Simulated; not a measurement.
# Li4Mo: from a guess to a relaxed structure

Where does this trial cell of Li4Mo go when cell and atoms are let free?

Method: DFT PBE, scalar-relativistic, plane waves, PAW.

2 further runs of the same task are left out: 1 that didn't finish, 1 set aside as unsound or not needed.

### 1 The structure to begin with

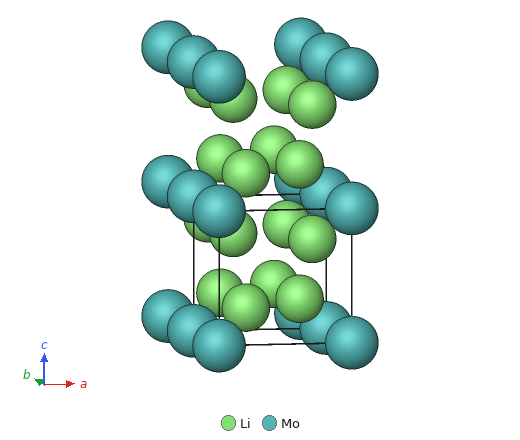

The starting structure, seen slightly off an axis (lithium green, molybdenum teal). 1×2×2 cells are drawn. Atoms on the faces are drawn again on the opposite ones.

Coordinates:

```cif
data_structure
_symmetry_space_group_name_H-M 'P-43m'
_symmetry_Int_Tables_number 215
_cell_length_a 4.0965
_cell_length_b 4.0965
_cell_length_c 4.0965
_cell_angle_alpha 90.000
_cell_angle_beta 90.000
_cell_angle_gamma 90.000
_cell_volume 68.74
loop_
_atom_site_label
_atom_site_type_symbol
_atom_site_symmetry_multiplicity
_atom_site_Wyckoff_symbol
_atom_site_fract_x
_atom_site_fract_y
_atom_site_fract_z
_atom_site_occupancy
Li1 Li 4 e 0.25000 0.25000 0.25000 1
Mo1 Mo 1 a 0.00000 0.00000 0.00000 1
```

Recipe of the guess: species swapped into a database cell of SnI4 (P-43m, No. 215), with Mo on the Sn sites and Li on the I sites. Lengths come from tabulated atomic sizes and are only a guess.

### 2 The guess as it stands, on a coarse mesh

Input file input.yaml:

```yaml
crystal:
  lattice:
    - [4.09649131, 0.0, 0.0]
    - [0.0, 4.09649131, 0.0]
    - [0.0, 0.0, 4.09649131]
  atoms:
    - { symbol: Li, position: [0.25, 0.25, 0.25] }
    - { symbol: Li, position: [0.75, 0.75, 0.25] }
    - { symbol: Li, position: [0.25, 0.75, 0.75] }
    - { symbol: Li, position: [0.75, 0.25, 0.75] }
    - { symbol: Mo, position: [0.0, 0.0, 0.0] }
basis:
  ecutwfc: 420
kpoints:
  mp_grid: { grid: [4, 4, 4] }
hamiltonian:
  xc: pbe
scf:
  occupations: { method: gaussian, width: 0.1 }
  lower_state_search: "off"
output:
  forces: true
  stress: true
  eigenvalues: true
```

Started as:

```bash
dft run input.yaml --threads 1 --pin off --max-ram 2560MiB --backend cpu --events-out ev --progress --plain --runs-dir out
```

Log, shortened:

```text
[...]
SCF converged after 7 iterations
Free energy (F): -5763.854786 eV
[...]
E sigma→0 (E₀):  -5763.841607 eV
Entropy (-TS):   -0.026358 eV (-5.272 meV/atom)
Fermi energy:    6.232956 eV
[...]
--- Forces (eV/Å), atoms counted from 1 ---
  atom   1  Li     3.26176319     3.26176319     3.26176319
  atom   2  Li    -3.26176319    -3.26176319     3.26176319
  atom   3  Li     3.26176319    -3.26176319    -3.26176319
  atom   4  Li    -3.26176319     3.26176319    -3.26176319
  atom   5  Mo    -0.00000000    -0.00000000    -0.00000000
[...]
--- Stress (GPa, compression-positive) ---
       23.663879      -0.000000      -0.000000
        0.000000      23.663879      -0.000000
       -0.000000      -0.000000      23.663879
  P = ⅓ Tr σ = 23.6639 GPa (236.639 kbar)
--- Band table (eV; the first three rows and the last of 10) ---
  k-point 0: bands = ["-53.6702", "-40.6515", "-40.6515", "-40.6515", "-40.4932", "-27.8126", "-27.8126", "-27.8126", "2.3747", "3.7139", "3.7139", "6.2580", "6.2580", "6.2580", "9.0699", "12.0000", "12.0000", "12.2876"]
[...]
```

Run time: 1.5 s. Hardware: 1 thread of Arm Neoverse V1, shared host; peak memory 0.29 GiB.

Read-out: pressure 23.7 GPa, largest force 5.65 eV/Å, gap on this mesh none (metal). A cheap, loose relaxation comes first.

### 3 Coarse relaxation

input.yaml, as its differences from that of step 2:

```diff
@@ -24 +24,6 @@
   eigenvalues: true
+relax:
+  adjacent_minimum: "off"
+  f_tol: 0.04
+  max_steps: 70
+  cell: { stress_tol: 0.4 }
```

Started as:

```bash
dft run input.yaml --threads 1 --pin off --max-ram 2560MiB --backend cpu --events-out ev --progress --plain --runs-dir out
```

Log:

```text
Warning: RAYON_NUM_THREADS=1 ignored (pool sized by the plan → 1); use --threads N
Engine: dft, aarch64-unknown-linux-gnu
Pseudopotentials: kind: paw
Pseudopotential: Li, paw, valence charge 3, recommended cutoff 420 eV (normal), Li.paw
Pseudopotential: Mo, paw, valence charge 14, recommended cutoff 420 eV (normal), Mo.paw
Functional definition: PBE
  parameter kappa = 0.804
  parameter beta = 0.06672455060314922
  exchange = pbe_x(kappa = kappa, mu = beta*pi^2/3)
  correlation = pbe_c(beta = beta)
Crystal: 5 atoms, lattice volume = 68.744 Å³
Basis set: ecut = 420 eV, 1357 PW (Γ), exchange–correlation on 60×60×60 points (8 copies of the dense FFT grid, shifted against one another)
Bands: 18, of which v1, the nominal top of the filled ones, is band 13 counted from 1 (12 counted from 0)
Symmetry: 24 space group operations
Space group: P-43m (ITA 215), of the structure as read, at distance tolerance 4.1e-5 Å
k-points: 10 of 64 (time reversal used)
Non-local potential: Li, projectors of the file, l = 0: 3, l = 1: 2, l = 2: 1
Non-local potential: Mo, projectors of the file, l = 0: 3, l = 1: 2, l = 2: 2, l = 3: 1
PAW form: soft (Blöchl's): semilocal exchange-correlation on the pseudo side does not see the compensation charge
PAW one-centre angular grid: Li, 110 points (default); XC on 64 Gauss nodes
PAW one-centre angular grid: Mo, 590 points (default); XC on 64 Gauss nodes
Initial density: superposition of atomic densities (neutral atoms: chi_scale 0, normalization atom), corrected by the library's trained network
Initial wavefunctions: pseudopotential atomic-orbital guess
Functional: x = pbe(κ = 0.804, μ = 0.2195149727645171), c = pbe(β = 0.06672455060314922)
SCF iter   1: F=—  HF=-5763.882809 eV  |F-HF|=—  |Δ(HF+E_count)|=         —  Δρ=1.34e-2  dr2=2.77e-1  ethr=1.77e-3  ⟨swp⟩=5.8  Hψ=860  notcnv=0
preconditioner: auto → Resta (q_TF=auto, 2.320 Å⁻¹)  ε∞=13.0  [insulator: Δε(μ)=0.120 eV  Ē_g=4.093 eV  σ=0.100 eV  W_gap=0.55  n_scr=18 (ndim 8)  ℏωp=14.2 eV  f_vac=0.000  D(μ)=5.21/eV (n_scr^D=56)  ε∞_Penn≈13.0]
SCF iter   2: F=—  HF=-5763.862746 eV  |F-HF|=—  |Δ(HF+E_count)|=   2.01e-2  Δρ=7.36e-3  dr2=8.33e-2  ethr=1.07e-3  ⟨swp⟩=1.0  Hψ=260  notcnv=0
SCF iter   3: F=—  HF=-5763.854757 eV  |F-HF|=—  |Δ(HF+E_count)|=   7.99e-3  Δρ=8.07e-4  dr2=6.05e-4  ethr=3.20e-4  ⟨swp⟩=1.6  Hψ=184  notcnv=0
SCF iter   4: F=—  HF=-5763.854778 eV  |F-HF|=—  |Δ(HF+E_count)|=   2.08e-5  Δρ=1.55e-4  dr2=1.72e-5  ethr=2.33e-6  ⟨swp⟩=2.1  Hψ=207  notcnv=0
SCF iter   5: F=—  HF=-5763.854786 eV  |F-HF|=—  |Δ(HF+E_count)|=   7.97e-6  Δρ=4.93e-5  dr2=3.32e-6  ethr=6.63e-8  ⟨swp⟩=2.1  Hψ=205  notcnv=0
SCF iter   6: F=—  HF=-5763.854786 eV  |F-HF|=—  |Δ(HF+E_count)|=   2.98e-7  Δρ=1.16e-5  dr2=1.71e-7  ethr=1.28e-8  ⟨swp⟩=2.1  Hψ=211  notcnv=0
SCF iter   7: F=-5763.854786 eV  HF=-5763.854786 eV  |F-HF|=1.63e-9  |Δ(HF+E_count)|=   7.14e-9  Δρ=2.75e-6  dr2=9.27e-9  ethr=3.85e-10  ⟨swp⟩=6.1  Hψ=646  notcnv=0
SCF 1 converged in 7 iterations: F = -5763.854786 eV  dr2 = 9.27e-9
relax step   1: F+E_penalty+E_count = -5763.85478624 eV  Δ(F+E_penalty+E_count) = +0.000e0 eV  max|allowed force component| = 3.262e0 eV/Å  Δτ_max = 0.0000 Å  P = +23.664 GPa  Ω = 68.744 Å³  (7 SCF iters, dr2 threshold 1.00e-7 eV, accepted)
Crystal: 5 atoms, lattice volume = 59.582 Å³
Basis set: ecut = 420 eV, 1189 PW (Γ), exchange–correlation on 60×60×60 points (8 copies of the dense FFT grid, shifted against one another)
Initial density: handed on by an earlier stage of this run
Initial wavefunctions: those handed on with the density
SCF iter   1: F=—  HF=-5767.015346 eV  |F-HF|=—  |Δ(HF+E_count)|=         —  Δρ=7.07e-2  dr2=7.50e0  ethr=3.10e-3  ⟨swp⟩=5.0  Hψ=770  notcnv=0
preconditioner: auto → Kerker (q_TF=auto, 2.376 Å⁻¹)  [metal: Δε(μ)=0.065 eV  Ē_g=4.237 eV  σ=0.100 eV  W_gap=0.36  n_scr=18 (ndim 8)  ℏωp=15.2 eV  f_vac=0.000  D(μ)=5.31/eV (n_scr^D=80)]
SCF iter   2: F=—  HF=-5766.231955 eV  |F-HF|=—  |Δ(HF+E_count)|=   7.83e-1  Δρ=3.45e-2  dr2=1.81e0  ethr=3.10e-3  ⟨swp⟩=2.0  Hψ=311  notcnv=0  defer=5
SCF iter   3: F=—  HF=-5765.969927 eV  |F-HF|=—  |Δ(HF+E_count)|=   2.62e-1  Δρ=4.22e-3  dr2=1.83e-2  ethr=3.10e-3  ⟨swp⟩=2.0  Hψ=255  notcnv=0  defer=5
SCF iter   4: F=—  HF=-5765.967599 eV  |F-HF|=—  |Δ(HF+E_count)|=   2.33e-3  Δρ=9.14e-4  dr2=4.09e-4  ethr=7.04e-5  ⟨swp⟩=1.2  Hψ=251  notcnv=0  defer=5
SCF iter   5: F=—  HF=-5765.967673 eV  |F-HF|=—  |Δ(HF+E_count)|=   7.42e-5  Δρ=3.22e-4  dr2=7.57e-5  ethr=1.57e-6  ⟨swp⟩=1.0  Hψ=176  notcnv=0  defer=5
SCF iter   6: F=—  HF=-5765.967684 eV  |F-HF|=—  |Δ(HF+E_count)|=   1.04e-5  Δρ=9.40e-5  dr2=1.23e-5  ethr=2.91e-7  ⟨swp⟩=1.0  Hψ=174  notcnv=0  defer=5
SCF iter   7: F=—  HF=-5765.967683 eV  |F-HF|=—  |Δ(HF+E_count)|=   1.03e-6  Δρ=2.67e-5  dr2=9.38e-7  ethr=4.73e-8  ⟨swp⟩=1.1  Hψ=178  notcnv=0  defer=5
SCF iter   8: F=-5765.967682 eV  HF=-5765.967682 eV  |F-HF|=1.57e-8  |Δ(HF+E_count)|=   1.57e-7  Δρ=6.78e-6  dr2=4.63e-8  ethr=1.92e-9  ⟨swp⟩=6.9  Hψ=639  notcnv=0
SCF 2 converged in 8 iterations: F = -5765.967682 eV  dr2 = 4.63e-8
relax step   2: F+E_penalty+E_count = -5765.96768247 eV  Δ(F+E_penalty+E_count) = -2.113e0 eV  max|allowed force component| = 2.061e0 eV/Å  Δτ_max = 0.1914 Å  P = +24.833 GPa  Ω = 59.582 Å³  energy of the carried Pulay correction = +1.179e-3 eV  (8 SCF iters, dr2 threshold 5.00e-7 eV, accepted)
Crystal: 5 atoms, lattice volume = 69.093 Å³
SCF iter   1: F=—  HF=-5768.535605 eV  |F-HF|=—  |Δ(HF+E_count)|=         —  Δρ=4.61e-2  dr2=4.22e0  ethr=3.10e-3  ⟨swp⟩=4.2  Hψ=747  notcnv=0
preconditioner: auto → Resta (q_TF=auto, 2.318 Å⁻¹)  ε∞=17.6  [insulator: Δε(μ)=0.121 eV  Ē_g=3.465 eV  σ=0.100 eV  W_gap=0.60  n_scr=18 (ndim 8)  ℏωp=14.1 eV  f_vac=0.000  D(μ)=4.27/eV (n_scr^D=32)  ε∞_Penn≈17.6]
SCF iter   2: F=—  HF=-5768.144154 eV  |F-HF|=—  |Δ(HF+E_count)|=   3.91e-1  Δρ=1.91e-2  dr2=7.47e-1  ethr=3.10e-3  ⟨swp⟩=2.0  Hψ=299  notcnv=0  defer=2
preconditioner: auto → Kerker (q_TF=auto, 2.318 Å⁻¹)  [metal: Δε(μ)=0.079 eV  Ē_g=3.444 eV  σ=0.100 eV  W_gap=0.37  n_scr=18 (ndim 8)  ℏωp=14.1 eV  f_vac=0.000  D(μ)=5.16/eV (n_scr^D=56)]
SCF iter   3: F=—  HF=-5768.046288 eV  |F-HF|=—  |Δ(HF+E_count)|=   9.79e-2  Δρ=3.50e-3  dr2=2.15e-2  ethr=2.87e-3  ⟨swp⟩=1.4  Hψ=186  notcnv=0  defer=2
SCF iter   4: F=—  HF=-5768.043493 eV  |F-HF|=—  |Δ(HF+E_count)|=   2.79e-3  Δρ=9.75e-4  dr2=1.11e-3  ethr=8.26e-5  ⟨swp⟩=1.3  Hψ=234  notcnv=0  defer=2
SCF iter   5: F=—  HF=-5768.043408 eV  |F-HF|=—  |Δ(HF+E_count)|=   8.51e-5  Δρ=2.22e-4  dr2=6.66e-5  ethr=4.26e-6  ⟨swp⟩=1.0  Hψ=178  notcnv=0  defer=2
SCF iter   6: F=—  HF=-5768.043382 eV  |F-HF|=—  |Δ(HF+E_count)|=   2.61e-5  Δρ=5.49e-5  dr2=5.35e-6  ethr=2.56e-7  ⟨swp⟩=1.1  Hψ=183  notcnv=0  defer=2
SCF iter   7: F=-5768.043381 eV  HF=-5768.043382 eV  |F-HF|=1.86e-7  |Δ(HF+E_count)|=   4.97e-7  Δρ=1.49e-5  dr2=3.41e-7  ethr=1.92e-9  ⟨swp⟩=5.8  Hψ=747  notcnv=0
SCF 3 converged in 7 iterations: F = -5768.043381 eV  dr2 = 3.41e-7
relax step   3: F+E_penalty+E_count = -5768.04338138 eV  Δ(F+E_penalty+E_count) = -2.076e0 eV  max|allowed force component| = 5.407e-1 eV/Å  Δτ_max = 0.1319 Å  P = +9.540 GPa  Ω = 69.093 Å³  energy of the carried Pulay correction = -4.181e-5 eV  (7 SCF iters, dr2 threshold 5.00e-7 eV, accepted)
[... 11 lines left out ...]
relax step   4: F+E_penalty+E_count = -5768.49587549 eV  Δ(F+E_penalty+E_count) = -4.525e-1 eV  max|allowed force component| = 1.997e-1 eV/Å  Δτ_max = 0.0232 Å  P = +3.346 GPa  Ω = 79.414 Å³  energy of the carried Pulay correction = -1.189e-3 eV  (6 SCF iters, dr2 threshold 5.00e-7 eV, accepted)
[... 11 lines left out ...]
relax step   5: F+E_penalty+E_count = -5768.59467415 eV  Δ(F+E_penalty+E_count) = -9.880e-2 eV  max|allowed force component| = 1.103e-1 eV/Å  Δτ_max = 0.0346 Å  P = -0.482 GPa  Ω = 91.316 Å³  energy of the carried Pulay correction = -2.330e-3 eV  (6 SCF iters, dr2 threshold 5.00e-7 eV, accepted)
[... 10 lines left out ...]
relax step   6: F+E_penalty+E_count = -5768.60305137 eV  Δ(F+E_penalty+E_count) = -8.377e-3 eV  max|allowed force component| = 4.239e-2 eV/Å  Δτ_max = 0.0247 Å  P = -0.075 GPa  Ω = 90.248 Å³  energy of the carried Pulay correction = -2.235e-3 eV  (6 SCF iters, dr2 threshold 5.00e-7 eV, accepted)
[... 11 lines left out ...]
relax step   7: F+E_penalty+E_count = -5768.60448259 eV  Δ(F+E_penalty+E_count) = -1.431e-3 eV  max|allowed force component| = 4.597e-4 eV/Å  Δτ_max = 0.0076 Å  P = -0.005 GPa  Ω = 89.697 Å³  energy of the carried Pulay correction = -2.185e-3 eV  (6 SCF iters, dr2 threshold 1.12e-7 eV, accepted)
Initial wavefunctions: pseudopotential atomic-orbital guess (no wavefunctions were taken with the density)
iter 1 solved again at ethr=1.97e-7 eV; its pass at ethr=3.10e-3 eV (dr2=5.11e-5 eV) is discarded
SCF iter   1: F=—  HF=-5768.604377 eV  |F-HF|=—  |Δ(HF+E_count)|=         —  Δρ=7.56e-4  dr2=2.94e-5  ethr=1.97e-7  ⟨swp⟩=3.0  Hψ=1230  notcnv=0
preconditioner: auto → Kerker (q_TF=auto, 2.220 Å⁻¹)  [metal: Δε(μ)=0.010 eV  Ē_g=2.683 eV  σ=0.100 eV  W_gap=0.05  n_scr=18 (ndim 8)  ℏωp=12.4 eV  f_vac=0.000  D(μ)=8.12/eV (n_scr^D=92)]
SCF iter   2: F=—  HF=-5768.606816 eV  |F-HF|=—  |Δ(HF+E_count)|=   2.44e-3  Δρ=3.82e-4  dr2=4.01e-6  ethr=1.13e-7  ⟨swp⟩=2.2  Hψ=244  notcnv=0
SCF iter   3: F=—  HF=-5768.607528 eV  |F-HF|=—  |Δ(HF+E_count)|=   7.12e-4  Δρ=6.88e-5  dr2=2.82e-6  ethr=1.54e-8  ⟨swp⟩=2.0  Hψ=300  notcnv=0
SCF iter   4: F=—  HF=-5768.607544 eV  |F-HF|=—  |Δ(HF+E_count)|=   1.64e-5  Δρ=1.71e-5  dr2=1.07e-7  ethr=1.09e-8  ⟨swp⟩=1.3  Hψ=189  notcnv=0
SCF iter   5: F=—  HF=-5768.607545 eV  |F-HF|=—  |Δ(HF+E_count)|=   1.14e-6  Δρ=4.74e-6  dr2=1.63e-8  ethr=4.10e-10  ⟨swp⟩=3.0  Hψ=317  notcnv=0
SCF iter   6: F=—  HF=-5768.607545 eV  |F-HF|=—  |Δ(HF+E_count)|=   5.15e-8  Δρ=1.36e-6  dr2=4.11e-9  ethr=1.23e-11  ⟨swp⟩=4.0  Hψ=536  notcnv=0
SCF iter   7: F=-5768.607545 eV  HF=-5768.607545 eV  |F-HF|=1.28e-10  |Δ(HF+E_count)|=   1.39e-9  Δρ=3.24e-7  dr2=1.60e-10  ethr=1.23e-11  ⟨swp⟩=3.1  Hψ=468  notcnv=0
SCF 8 converged in 7 iterations: F = -5768.607545 eV  dr2 = 1.60e-10
relax step   8: F+E_penalty+E_count = -5768.60754541 eV  Δ(F+E_penalty+E_count) = -3.063e-3 eV  max|allowed force component| = 3.404e-4 eV/Å  Δτ_max = 0.0000 Å  P = +0.062 GPa  Ω = 89.697 Å³  stress off target by 6.17e-2 GPa  SCF on the basis re-selected at this cell (its energy is not comparable with the rows above)  (7 SCF iters)
basis re-selected at this cell: Δ(F+E_penalty+E_count) = -3.063e-3 eV, ΔP = +0.066 GPa vs the last step (what re-selecting the basis moved, of the pressure what is left beyond the Pulay correction that the steps carried, after the strain that the cell walked since its last selection, with what the two solves' SCF thresholds leave and, on support functions, any second-order correction that the steps lacked; it is no measure of the basis error at this ecutwfc). This SCF's stress stands 6.17e-2 GPa from its target on what of the cell is left free (relax.cell.stress_tol is 4.00e-1 GPa) and its largest allowed force component is 3.40e-4 eV/Å (relax.f_tol is 4.00e-2 eV/Å): within both
SCF converged after 7 iterations
Free energy (F): -5768.607545 eV
Harris-Foulkes:  -5768.607545 eV  (|F-HF|=1.28e-10)
Internal energy: -5768.566942 eV  (E = F + TS)
E sigma→0 (E₀):  -5768.587244 eV
Entropy (-TS):   -0.040603 eV (-8.121 meV/atom)
Fermi energy:    4.172174 eV
--- Per-component energies (eV) ---
  E_band       = -597.390502
  E_kinetic    = 527.658929
  E_local      = -2135.199007  (includes V_loc(G=0)·N_el)
  E_nonlocal   = 16.070715
  E_hartree    = 733.946521
  E_xc         = -221.036197
  E_vxc        = -277.068785  (∫ρ·V_xc dr)
  E_paw        = -3287.106613  (= ΣΔE_a)
  E_vpaw       = -196.745374  (= ΣTr[D̂ρ^β])
  E_aug_tail   = 0.000103  (compensation charges beyond the density's cutoff)
  E_ewald      = -1402.901394
  E_smearing   = -0.040603  (= −TS)
  E_closure    = 0.000000  (closes the sum)
  Σ components = -5768.607545   (vs F -5768.607545, Δ=0.00e0)
--- Forces (eV/Å), atoms counted from 1 ---
  atom   1  Li     0.00034041     0.00034041     0.00034041
  atom   2  Li    -0.00034041    -0.00034041     0.00034041
  atom   3  Li     0.00034041    -0.00034041    -0.00034041
  atom   4  Li    -0.00034041     0.00034041    -0.00034041
  atom   5  Mo    -0.00000000     0.00000000    -0.00000000
  max |Σ_I F_I| component: 1.86e-17 eV/Å
--- Stress (GPa, compression-positive) ---
        0.061727       0.000000      -0.000000
        0.000000       0.061727      -0.000000
       -0.000000      -0.000000       0.061727
  P = ⅓ Tr σ = 0.0617 GPa (0.617 kbar)
--- Band table (eV; the first three rows and the last of 10) ---
  k-point 0: bands = ["-56.0265", "-42.0300", "-41.9785", "-41.9785", "-41.9785", "-30.1589", "-30.1589", "-30.1589", "0.4325", "3.0245", "3.0245", "4.3493", "4.3493", "4.3493", "5.1674", "8.0230", "8.0230", "8.0230"]
  k-point 1: bands = ["-56.0265", "-42.0298", "-41.9788", "-41.9785", "-41.9785", "-30.1606", "-30.1588", "-30.1588", "0.7992", "2.9204", "3.2089", "4.1660", "4.1833", "4.1833", "5.0477", "6.8424", "7.7827", "8.1082"]
  k-point 2: bands = ["-56.0264", "-42.0295", "-41.9791", "-41.9785", "-41.9785", "-30.1624", "-30.1588", "-30.1588", "1.4961", "2.2205", "3.4294", "4.0351", "4.0351", "4.3396", "4.9121", "6.6954", "7.2161", "8.1472"]
  k-point 9: bands = ["-56.0263", "-42.0204", "-41.9817", "-41.9817", "-41.9817", "-30.1621", "-30.1621", "-30.1621", "2.9738", "2.9738", "2.9738", "3.8053", "4.8758", "4.8758", "5.0274", "5.0274", "5.0274", "6.7838"]
--- Relaxed structure (7 steps of the walk, 7 accepted, 1 SCFs on fresh bases) ---
  F+E_penalty+E_count = -5768.60754541 eV   max|allowed force component| = 3.404e-4 eV/Å   (the final SCF, on the basis selected at the relaxed cell)
  cell:  # Å, volume = 89.6970 Å³
    - [4.476370455588132, -1.0191379289049123e-32, -1.4444478861197947e-32]
    - [-3.7716128077583367e-33, 4.476370455588132, 2.953092153564394e-32]
    - [-1.1876572232260967e-32, 2.336794575002545e-32, 4.476370455588132]
  atoms:
    - { symbol: Li, position: [0.30130618413616334, 0.3013061841361632, 0.30130618413616334] }
    - { symbol: Li, position: [0.6986938158638369, 0.6986938158638369, 0.30130618413616334] }
    - { symbol: Li, position: [0.30130618413616334, 0.6986938158638369, 0.6986938158638369] }
    - { symbol: Li, position: [0.6986938158638369, 0.30130618413616334, 0.6986938158638369] }
    - { symbol: Mo, position: [2.540794076739035e-19, -1.2280504704238559e-18, -3.0066063241411668e-18] }
```

Wall time 13 s (1 thread of Arm Neoverse V1, shared host); peak memory 0.32 GiB.

Step by step:

| step | E - E(step 1) (eV/cell) | largest force component (eV/Å) | pressure (GPa) | volume (Å³) |
| --- | --- | --- | --- | --- |
| 1 | 0.0000 | 3.2618 | 23.66 | 68.74 |
| 2 | -2.1129 | 2.0611 | 24.83 | 59.58 |
| 3 | -4.1886 | 0.5407 | 9.54 | 69.09 |
| 4 | -4.6411 | 0.1997 | 3.35 | 79.41 |
| 5 | -4.7399 | 0.1103 | -0.48 | 91.32 |
| 6 | -4.7483 | 0.0424 | -0.07 | 90.25 |
| 7 | -4.7497 | 0.0005 | 0.00 | 89.70 |
| 8 | -4.7528 | 0.0003 | 0.06 | 89.70 |

Step 1 is the start. Step 8 repeats the geometry before it on a plane-wave basis chosen anew for that cell, so its energy need not be comparable with the rows above.

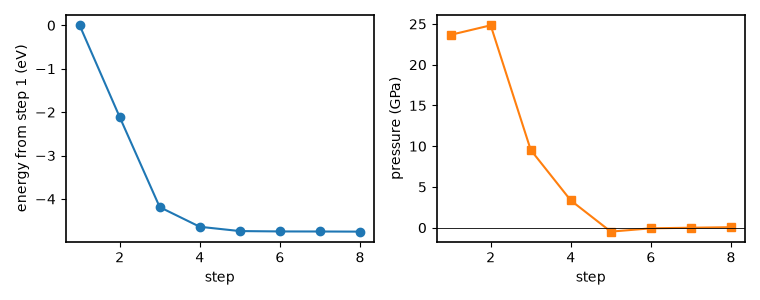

Energy and pressure along the relaxation.

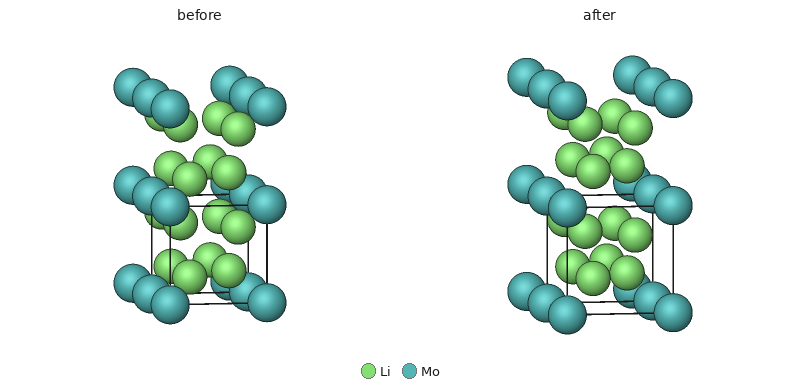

The structure before (left) and after (right) the relaxation, drawn at the same scale.

|  | before | after | change |
| --- | --- | --- | --- |
| a (Å) | 4.096 | 4.476 | +9.3 % |
| b (Å) | 4.096 | 4.476 | +9.3 % |
| c (Å) | 4.096 | 4.476 | +9.3 % |
| volume (Å³/atom) | 13.75 | 17.94 | +30.5 % |
| shortest distance (Å) | 1.774 | 2.336 | +31.7 % |
| space group (0.01 Å) | P-43m | P-43m | same |

Forces and stress were held to the start's 24 operations: a distortion of lower symmetry was not tested.

(Part 1 of 4 ends here.)
